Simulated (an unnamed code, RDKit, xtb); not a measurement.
# C2H9BO3Si2: ranking a sample of isomers

Which of a sample of isomers of C2H9BO3Si2 is the most stable in the gas at 298.15 K, and what are its properties? The sample is small against all isomers, and the most stable one of this formula need not be in it.

The funnel: GFN2-xTB relaxations, single points with a density functional, relaxations at PBE0-D3(BJ)/def2-SVP, harmonic vibrations (at GFN2-xTB), and a last energy at a higher level. All values are calculated.

## 1. Drawing up candidates

Isomers were taken from a list of plausible structures; this is a sample, not all of them. That gives 8 candidates.

| label | SMILES | spin |
| --- | --- | --- |
| c007 | COB1OC[Si@H](O)[SiH2]1 | singlet |
| c202 | OB(O)/C=C/[SiH2]O[SiH3] | singlet |
| c206 | [SiH3]OB1OCC[SiH2]O1 | singlet |
| c352 | O=C(C[SiH3])[SiH2]B(O)O | singlet |
| c613 | OB(O)/C=C\[SiH2]O[SiH3] | singlet |
| c745 | [SiH3]OB[C@@H]1CO[SiH2]O1 | singlet |
| c910 | OB(O)[Si@@H]1CC[SiH2]O1 | singlet |
| c916 | C[Si@H](B(O)O)C(=O)[SiH3] | singlet |

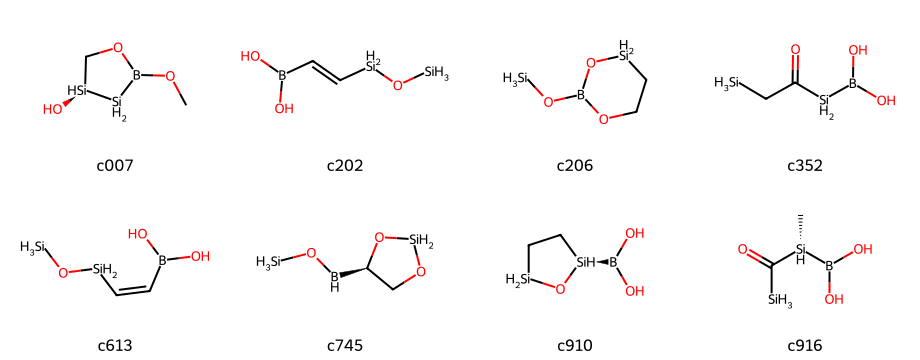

Structural formulas of the candidates.

Candidates are built by distance geometry, with a force field where one applies, in up to four conformers (letters a to d).

## 2. First filter: tight binding

All 30 starts are relaxed the same way. One of them, c202a (taken from a list of plausible isomers, embedded by distance geometry and UFF), in full:

start.xyz reads:

```xyz
17
c202a
C     -0.087501     1.725446     0.367857
C      0.548633     0.768712    -0.294016
B     -0.238508     3.157640    -0.252144
O      0.344032     3.537973    -1.580570
O     -0.983088     4.262434     0.454840
O     -0.841249    -1.555935     0.694421
Si     0.735061    -0.885183     0.451355
Si    -0.648502    -3.100017     1.386763
H      1.270068     3.821410    -1.366660
H     -1.929461     4.157778     0.117388
H     -0.579646     1.537159     1.310998
H      1.032419     0.895070    -1.290475
H      1.382655    -0.764689     1.745592
H      1.513375    -1.782808    -0.439187
H      0.016515    -2.953899     2.720494
H      0.146830    -3.980129     0.512566
H     -1.966248    -3.710450     1.621122
```

Command:

```console
$ xtb start.xyz --gfn 2 --opt
```

Log, shortened:

```text
* xtb version 6.7.1
[...]
          :  # basis functions                  53          :
[...]
          :  # electrons                        46          :
[...]
          :  Hamiltonian                  GFN2-xTB          :
[...]
          :  net charge                          0          :
          :  unpaired electrons                  0          :
[...]
   *** convergence criteria satisfied after 15 iterations ***
[...]
   *** GEOMETRY OPTIMIZATION CONVERGED AFTER 79 ITERATIONS ***
[...]
   *** convergence criteria satisfied after 3 iterations ***
[...]
         ::                     SUMMARY                     ::
         :::::::::::::::::::::::::::::::::::::::::::::::::::::
         :: total energy             -25.922657672046 Eh    ::
         :: gradient norm              0.000486164155 Eh/a0 ::
         :: HOMO-LUMO gap              3.604762468469 eV    ::
         ::.................................................::
         :: SCC energy               -26.167658819031 Eh    ::
         :: -> isotropic ES            0.122420037782 Eh    ::
         :: -> anisotropic ES          0.003616183725 Eh    ::
         :: -> anisotropic XC          0.002700027989 Eh    ::
         :: -> dispersion             -0.012368753168 Eh    ::
         :: repulsion energy           0.245001146985 Eh    ::
         :: add. restraining           0.000000000000 Eh    ::
         :: total charge               0.000000000000 e     ::
         :::::::::::::::::::::::::::::::::::::::::::::::::::::
[...]
        23        2.0000           -0.3806006             -10.3567 (HOMO)
        24                         -0.2481280              -6.7519 (LUMO)
[...]
     #   Z          covCN         q      C6AA      α(0)
     1   6          2.820    -0.126    31.200     9.152
     2   6          2.784    -0.136    31.470     9.189
     3   5          2.476     0.433    17.406     7.369
     4   8          1.593    -0.486    22.629     6.420
     5   8          1.593    -0.460    22.084     6.342
     6   8          1.540    -0.448    21.888     6.311
     7  14          3.552     0.520    98.484    19.112
     8  14          3.582     0.515    98.022    19.033
     9   1          0.806     0.299     0.724     1.337
    10   1          0.806     0.308     0.697     1.311
    11   1          0.925     0.037     2.492     2.468
    12   1          0.925     0.006     2.963     2.692
    13   1          0.918    -0.085     5.078     3.525
    14   1          0.918    -0.087     5.116     3.538
[...]
     #   Z sym  total        # sym  WBO       # sym  WBO       # sym  WBO
 ---------------------------------------------------------------------------
     1   6      3.969 --     2      1.934     3      0.979    11      0.966
     2   6      3.967 --     1      1.934    12      0.975     7      0.890
     3   5      3.382 --     5      1.191     4      1.149     1      0.979
     4   8      2.140 --     3      1.149     9      0.887
     5   8      2.174 --     3      1.191    10      0.883
     6   8      2.348 --     7      1.099     8      1.083
     7  14      3.846 --     6      1.099     2      0.890    13      0.880
                            14      0.880
     8  14      3.831 --     6      1.083    16      0.894    15      0.892
                            17      0.892
     9   1      0.911 --     4      0.887
    10   1      0.904 --     5      0.883
    11   1      0.999 --     1      0.966
[...]
molecular dipole:
                 x           y           z       tot (Debye)
 q only:        0.268       0.105      -0.201
   full:        0.359       0.407      -0.348       1.639
molecular quadrupole (traceless):
[...]
          | TOTAL ENERGY              -25.922657672046 Eh   |
          | GRADIENT NORM               0.000486164155 Eh/α |
          | HOMO-LUMO GAP               3.604762468469 eV   |
           -------------------------------------------------
[...]
```

## 3. What the search left

30 of the 30 relaxations converged; 6 ended on a minimum already found. 24 distinct structures remain, the lowest 22 here:

| label | start | SMILES after | spin | energy (kcal/mol) |
| --- | --- | --- | --- | --- |
| c206b | drawn | [SiH3]OB1OCC[SiH2]O1 | singlet | 0.0 |
| c206a | drawn | [SiH3]OB1OCC[SiH2]O1 | singlet | 0.1 |
| c745c | drawn | [SiH3]OB[C@@H]1CO[SiH2]O1 | singlet | 31.3 |
| c745d | drawn | [SiH3]OB[C@@H]1CO[SiH2]O1 | singlet | 32.1 |
| c745b | drawn | [SiH3]OB[C@@H]1CO[SiH2]O1 | singlet | 33.8 |
| c910d | drawn | OB(O)[Si@@H]1CC[SiH2]O1 | singlet | 57.5 |
| c910a | drawn | OB(O)[Si@@H]1CC[SiH2]O1 | singlet | 58.2 |
| c910b | drawn | OB(O)[Si@@H]1CC[SiH2]O1 | singlet | 58.3 |
| c613d | drawn | OB(O)/C=C\[SiH2]O[SiH3] | singlet | 60.5 |
| c202a | drawn | OB(O)/C=C/[SiH2]O[SiH3] | singlet | 61.5 |
| c202d | drawn | OB(O)/C=C/[SiH2]O[SiH3] | singlet | 61.8 |
| c613a | drawn | OB(O)/C=C\[SiH2]O[SiH3] | singlet | 62.1 |
| c910c | drawn | OB(O)[Si@@H]1CC[SiH2]O1 | singlet | 62.3 |
| c202c | drawn | OB(O)/C=C/[SiH2]O[SiH3] | singlet | 62.5 |
| c202b | drawn | OB(O)/C=C/[SiH2]O[SiH3] | singlet | 64.0 |
| c007c | drawn | COB1OC[Si@H](O)[SiH2]1 | singlet | 105.5 |
| c007a | drawn | COB1OC[Si@H](O)[SiH2]1 | singlet | 108.2 |
| c352c | drawn | O=C(C[SiH3])[SiH2]B(O)O | singlet | 126.7 |
| c352a | drawn | O=C(C[SiH3])[SiH2]B(O)O | singlet | 130.6 |
| c352d | drawn | O=C(C[SiH3])[SiH2]B(O)O | singlet | 131.3 |
| c916d | drawn | C[Si@H](B(O)O)C(=O)[SiH3] | singlet | 143.5 |
| c916a | drawn | C[Si@H](B(O)O)C(=O)[SiH3] | singlet | 143.6 |

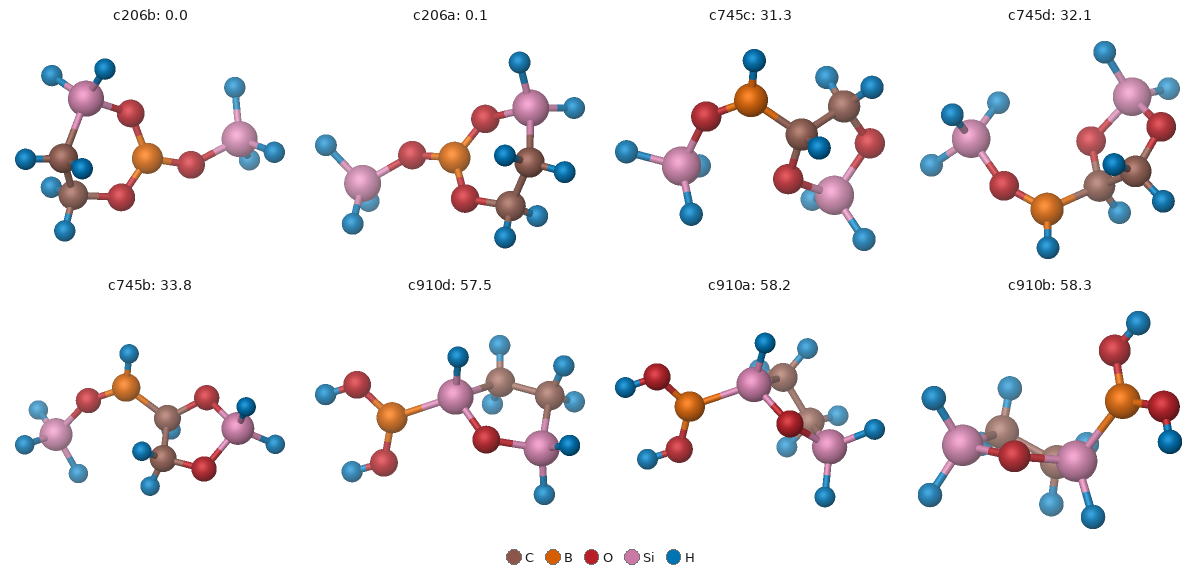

The 8 lowest minima that did not fall apart, with their GFN2-xTB energies in kcal/mol.

## 4. Screening with a density functional

A choice of the minima (the low ones first, few conformers of a pattern, up to a cap) and the lowest that fell apart get a single point at r2SCAN-D4/def2-SVP on the tight-binding geometry, and one at HF/STO-3G for comparison. The lowest singlets are also tried as triplets at the same geometry (label ending in t). The first, c206b:

input.yaml reads:

```yaml
crystal:
  periodic: [false, false, false]
  atoms:
    - {symbol: C, position_ang: [0.915278, -0.576015, -1.769634]}
    - {symbol: C, position_ang: [2.281489, -1.052982, -1.271376]}
    - {symbol: B, position_ang: [0.244910, 0.331302, 0.386820]}
    - {symbol: O, position_ang: [-0.442433, 1.269617, 1.037162]}
    - {symbol: O, position_ang: [0.306119, 0.416294, -0.963041]}
    - {symbol: O, position_ang: [0.874017, -0.667308, 1.082636]}
    - {symbol: Si, position_ang: [-0.866283, 1.839379, 2.487278]}
    - {symbol: Si, position_ang: [2.057110, -1.633252, 0.533696]}
    - {symbol: H, position_ang: [-0.142032, 3.104051, 2.622988]}
    - {symbol: H, position_ang: [-0.517395, 0.923493, 3.576077]}
    - {symbol: H, position_ang: [-2.315077, 2.006499, 2.376540]}
    - {symbol: H, position_ang: [0.997260, -0.126362, -2.765485]}
    - {symbol: H, position_ang: [0.232415, -1.434219, -1.834444]}
    - {symbol: H, position_ang: [2.644099, -1.819260, -1.953908]}
    - {symbol: H, position_ang: [2.982554, -0.218030, -1.321118]}
    - {symbol: H, position_ang: [1.535392, -2.997915, 0.610129]}
    - {symbol: H, position_ang: [3.231855, -1.356795, 1.356325]}
basis:
  gaussian: {orbitals: def2-SVP}
total_charge: 0
hamiltonian: {xc: {name: r2SCAN}, dispersion: d4}
scf: {lower_state_search: "off"}
```

Command:

```console
$ dft run input.yaml --threads 4 --pin off --max-ram 7830MiB --events-out events.jsonl --progress --plain --runs-dir runs
```

Log, shortened:

```text
Warning: RAYON_NUM_THREADS=4 ignored (pool sized by the plan → 4); use --threads N
Functional definition: r2SCAN
  name "r2SCAN"
[...]
1813 factors; their error is unknown
[...]
mean field -24781.12711159 eV, -910.6896240998 hartree, gradient 3.8e-6 eV, S^2 0.000000; 0 other end points of the search recorded, 0 dependent functions left out
reference -24781.12712578 eV, -910.6896246210 hartree; 39, 39 occupied and 126, 126 virtual orbitals, 1813 factors
Total energy: -24781.24676586 eV, -910.6940213130 hartree
Checks for a lower state left out: stability, starts, cluster_reference, orbital_swaps, neighbouring_geometries, increment
```

It took 2.3 s on 4 threads of Arm Neoverse V2, shared host; peak memory 0.24 GiB.

Relative energies in kcal/mol, each column from its lowest structure that stays in one piece:

| label | SMILES | spin | GFN2-xTB | HF/STO-3G | r2SCAN-D4/def2-SVP |
| --- | --- | --- | --- | --- | --- |
| c206a | [SiH3]OB1OCC[SiH2]O1 | singlet | 0.1 | 0.0 | 0.0 |
| c206b | [SiH3]OB1OCC[SiH2]O1 | singlet | 0.0 | 0.4 | 0.0 |
| c745c | [SiH3]OB[C@@H]1CO[SiH2]O1 | singlet | 31.3 | 69.8 | 65.2 |
| c745d | [SiH3]OB[C@@H]1CO[SiH2]O1 | singlet | 32.1 | 75.5 | 69.0 |
| c206at | [SiH3]OB1OCC[SiH2]O1 | triplet | – | – | 159.4 |
| c745ct | [SiH3]OB[C@@H]1CO[SiH2]O1 | triplet | – | – | 179.7 |

## 5. Relaxing the best candidates

3 candidates are relaxed at PBE0-D3(BJ)/def2-SVP (chosen among the lowest in one piece, one conformer a pattern, with other spins of them). The first, c206a:

input.yaml reads:

```yaml
crystal:
  periodic: [false, false, false]
  atoms:
    - {symbol: C, position_ang: [1.439178, 0.118709, 0.729568]}
    - {symbol: C, position_ang: [1.136953, 0.774049, 2.079412]}
    - {symbol: B, position_ang: [-0.888687, 0.147065, -0.002306]}
    - {symbol: O, position_ang: [-1.858556, -0.440024, -0.703106]}
    - {symbol: O, position_ang: [0.319359, -0.472827, 0.093003]}
    - {symbol: O, position_ang: [-1.142994, 1.334991, 0.612496]}
    - {symbol: Si, position_ang: [-2.258543, -1.716321, -1.607860]}
    - {symbol: Si, position_ang: [-0.279283, 2.024544, 1.801545]}
    - {symbol: H, position_ang: [-3.610710, -2.027095, -1.145299]}
    - {symbol: H, position_ang: [-1.352680, -2.849335, -1.414306]}
    - {symbol: H, position_ang: [-2.218382, -1.251571, -2.995659]}
    - {symbol: H, position_ang: [1.863989, 0.869073, 0.049066]}
    - {symbol: H, position_ang: [2.167343, -0.692461, 0.843753]}
    - {symbol: H, position_ang: [0.829142, -0.001138, 2.783152]}
    - {symbol: H, position_ang: [2.059763, 1.207362, 2.460345]}
    - {symbol: H, position_ang: [-1.171138, 2.118257, 2.953713]}
    - {symbol: H, position_ang: [0.207014, 3.293653, 1.260055]}
basis:
  gaussian:
    orbitals: def2-SVP
hamiltonian:
  xc: pbe0
  dispersion: d3bj
scf:
  lower_state_search: off
relax:
  f_tol: 0.006
```

Command:

```console
$ dft run input.yaml --threads 4 --pin off --max-ram 7830MiB --events-out events.jsonl --progress --plain --runs-dir runs
```

Log, shortened:

```text
Warning: RAYON_NUM_THREADS=4 ignored (pool sized by the plan → 4); use --threads N
[...]
Functional definition: PBE0
  name "PBE0"
[...]
1746 factors; integrals over basis functions are off by at most 5.8e-4 eV
[...]
mean field -24770.64363106 eV, -910.3043632960 hartree, gradient 1.6e-6 eV, S^2 0.000000; 0 other end points of the search recorded, 0 dependent functions left out
[...]
reference -24770.64366871 eV, -910.3043646799 hartree; 39, 39 occupied and 126, 126 virtual orbitals, 1746 factors
relax step   1: F+E_penalty+E_count = -24771.02069519 eV  Δ(F+E_penalty+E_count) = +0.000e0 eV  max|allowed force component| = 1.163e0 eV/Å  Δτ_max = 0.0000 Å  (16 SCF iters, accepted)
[...]
relax step   5: F+E_penalty+E_count = -24771.27570984 eV  Δ(F+E_penalty+E_count) = -1.068e-2 eV  max|allowed force component| = 1.601e-1 eV/Å  Δτ_max = 0.0662 Å  (20 SCF iters, accepted)
[...]
Atom 8 at    -3.511806    -1.938676    -1.994196 Å, force    -0.001471     0.000130    -0.000368 eV/Å
Atom 9 at    -1.715318    -2.912696    -0.674148 Å, force     0.000511    -0.000539     0.000988 eV/Å
Atom 10 at    -1.195610    -1.562417    -2.639105 Å, force     0.000682     0.000045    -0.001045 eV/Å
Atom 11 at     1.658502     0.941445    -0.173010 Å, force     0.001526    -0.000092     0.000538 eV/Å
Atom 12 at     2.043138    -0.654610     0.489934 Å, force    -0.000195    -0.000633    -0.000458 eV/Å
Atom 13 at     0.884610    -0.098383     2.623502 Å, force    -0.000194    -0.000966     0.001166 eV/Å
Atom 14 at     2.108148     1.135076     2.267823 Å, force    -0.000457     0.000041     0.000477 eV/Å
Atom 15 at    -0.873437     2.188424     3.238157 Å, force    -0.000033     0.000154     0.000198 eV/Å
Atom 16 at     0.268011     3.324169     1.410164 Å, force     0.000007    -0.000144     0.000517 eV/Å
Dipole moment:     0.573693     0.015184     0.232472 e Å
Checks for a lower state left out: stability, starts, cluster_reference, orbital_swaps, neighbouring_geometries, increment
```

Run time: 51 s. Hardware: 4 threads of Arm Neoverse V2, shared host; peak memory 0.47 GiB.

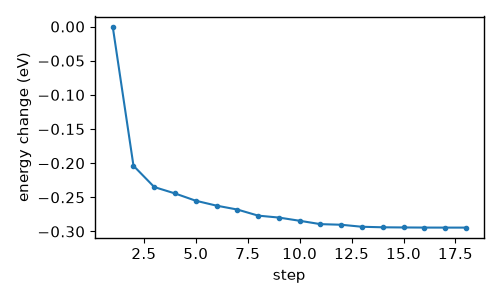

Energy along the run, all evaluated steps.

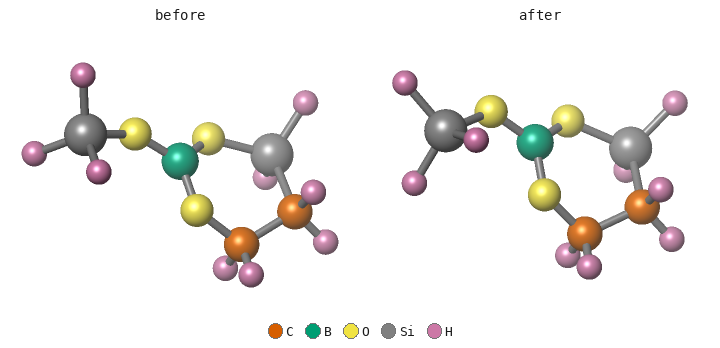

Before and after, at one scale.

After the run. Some bond lengths: C1–C2 1.527 Å, B3–O4 1.359 Å, C1–O5 1.411 Å, B3–O5 1.373 Å, B3–O6 1.365 Å, O4–Si7 1.675 Å, C2–Si8 1.880 Å, O6–Si8 1.677 Å, Si7–H9 1.489 Å, Si7–H10 1.492 Å, Si7–H11 1.492 Å, C1–H12 1.107 Å, C1–H13 1.101 Å, C2–H14 1.103 Å, C2–H15 1.102 Å, Si8–H16 1.490 Å. Some angles: C1–C2–Si8 108.4°, C2–C1–O5 113.1°, B3–O4–Si7 126.8°, O4–B3–O5 117.3°, O4–B3–O6 119.7°, O5–B3–O6 123.1°, C1–O5–B3 123.8°, B3–O6–Si8 124.1°, C2–Si8–O6 103.0°, C1–C2–H14 109.7°.

## 6. After refinement

| label | spin | r2SCAN-D4/def2-SVP (kcal/mol) | PBE0-D3(BJ)/def2-SVP, relaxed (kcal/mol) | time | note |
| --- | --- | --- | --- | --- | --- |
| c206a | singlet | 0.0 | 0.0 | 51 s |  |
| c745c | singlet | 65.2 | 64.5 | 40 s |  |
| c206at | triplet | 159.4 | 82.4 | 5.2 min | rearranged to [CH2][CH2][O][B]([O][SiH2])[O][SiH3] ‡ |

‡ marks the bonded skeleton alone, with all bonds drawn single: no Lewis structure was assigned that passes a check against the bond lengths.

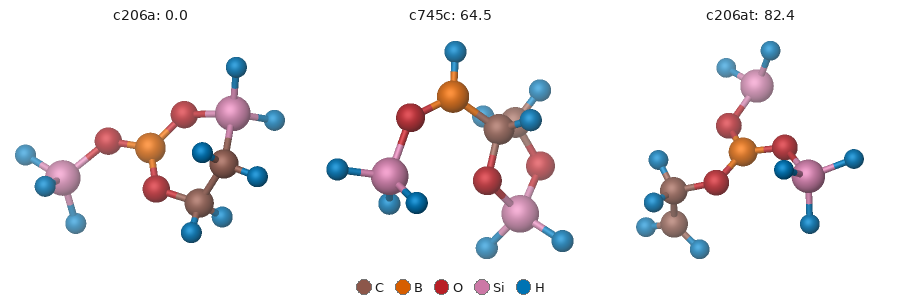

The relaxed structures, with energies at PBE0-D3(BJ)/def2-SVP in kcal/mol.

## 7. Vibrations and thermal terms

The lowest few in one piece go on as finalists. In this search the thermal terms come from GFN2-xTB at its own nearest minimum. The first, c206a:

start.xyz reads:

```xyz
17
c206a
C      1.295114     0.152974     0.513313
C      1.148499     0.714766     1.926162
B     -1.124679     0.231302     0.103050
O     -2.170767    -0.346068    -0.545443
O      0.095769    -0.390506     0.006695
O     -1.322431     1.377184     0.818254
Si    -2.127652    -1.731086    -1.486367
Si    -0.218324     2.006036     1.912785
H     -3.511806    -1.938676    -1.994196
H     -1.715318    -2.912696    -0.674148
H     -1.195610    -1.562417    -2.639105
H      1.658502     0.941445    -0.173010
H      2.043138    -0.654610     0.489934
H      0.884610    -0.098383     2.623502
H      2.108148     1.135076     2.267823
H     -0.873437     2.188424     3.238157
H      0.268011     3.324169     1.410164
```

Command:

```console
$ xtb start.xyz --gfn 2 --ohess tight
```

Log, shortened:

```text
* xtb version 6.7.1
[...]
          :  # basis functions                  53          :
[...]
          :  # electrons                        46          :
[...]
          :  Hamiltonian                  GFN2-xTB          :
[...]
          :  net charge                          0          :
          :  unpaired electrons                  0          :
[...]
   *** convergence criteria satisfied after 13 iterations ***
[...]
   *** GEOMETRY OPTIMIZATION CONVERGED AFTER 14 ITERATIONS ***
[...]
   *** convergence criteria satisfied after 3 iterations ***
[...]
         ::                     SUMMARY                     ::
         :::::::::::::::::::::::::::::::::::::::::::::::::::::
         :: total energy             -26.020569283086 Eh    ::
         :: gradient norm              0.000430834242 Eh/a0 ::
         :: HOMO-LUMO gap              5.748454021879 eV    ::
         ::.................................................::
         :: SCC energy               -26.234826047128 Eh    ::
         :: -> isotropic ES            0.129769725890 Eh    ::
         :: -> anisotropic ES         -0.008708039738 Eh    ::
         :: -> anisotropic XC         -0.002208136881 Eh    ::
         :: -> dispersion             -0.012554753659 Eh    ::
         :: repulsion energy           0.214256764042 Eh    ::
         :: add. restraining           0.000000000000 Eh    ::
         :: total charge              -0.000000000000 e     ::
         :::::::::::::::::::::::::::::::::::::::::::::::::::::
[...]
        23        2.0000           -0.3985075             -10.8439 (HOMO)
        24                         -0.1872555              -5.0955 (LUMO)
[...]
molecular dipole:
                 x           y           z       tot (Debye)
 q only:        0.400       0.180       0.377
   full:        0.712       0.188       0.393       2.121
molecular quadrupole (traceless):
[...]
          | TOTAL ENERGY              -26.020569283087 Eh   |
          | TOTAL ENTHALPY            -25.896218448149 Eh   |
          | TOTAL FREE ENERGY         -25.944033226181 Eh   |
          | GRADIENT NORM               0.000430887366 Eh/α |
[...]
```

## 8. Zero-point energy and free-energy terms

As xtb prints them, at 298.15 K, with its own treatment of low modes:

| label | SMILES | spin | lowest mode (cm⁻¹) | zero-point (kcal/mol) | G − E (kcal/mol) |
| --- | --- | --- | --- | --- | --- |
| c206a | [SiH3]OB1OCC[SiH2]O1 | singlet | 18i | 70.8 | 48.0 |
| c745c | [SiH3]OB[C@@H]1CO[SiH2]O1 | singlet | 43 | 70.1 | 47.7 |
| c206at | [CH2][CH2][O][B]([O][SiH2])[O][SiH3] ‡ | triplet | 18 | 66.2 | 40.6 |

‡ marks the bonded skeleton alone, with all bonds drawn single: no Lewis structure was assigned that passes a check against the bond lengths.

c206a keeps an imaginary mode, a small one that points to a nearly free motion; the harmonic terms are rough for it.

(Continued in part 2 of 2.)
